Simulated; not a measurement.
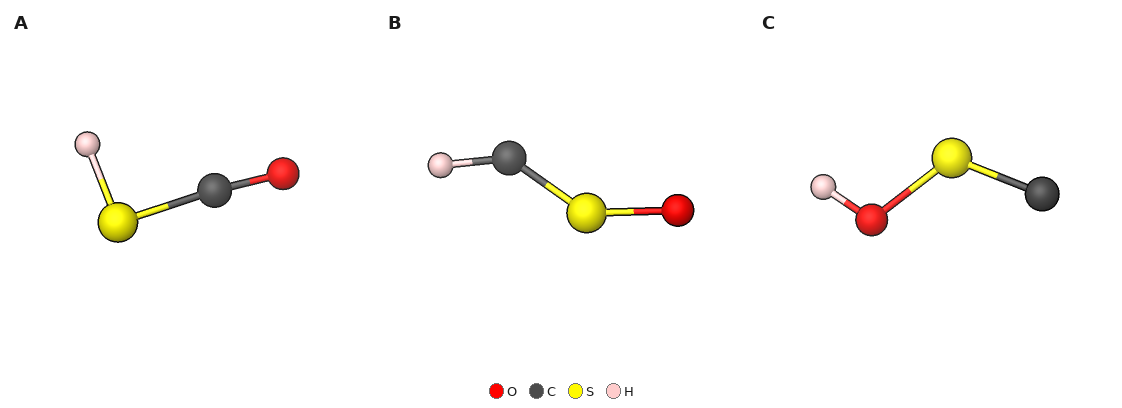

3 stationary structures of one formula. The species has charge +1 and is a spin singlet. Geometries: PBE-D4/def2-SVP. Electronic energies: PBE-D4/def2-SVP, without zero-point energy. No frequency run is at hand to confirm each as a minimum.

### Which structure is the most stable?

A is lowest; B lies 4.900 eV above it (Cs), C lies 5.592 eV above it (Cs).

Time and hardware: 3 timed runs behind this (inputs of 4 atoms) took 4 to 9.5 s of wall time each, on 2 threads of Arm Neoverse V2. The hosts were shared, so the times are rough. The program was a development build.
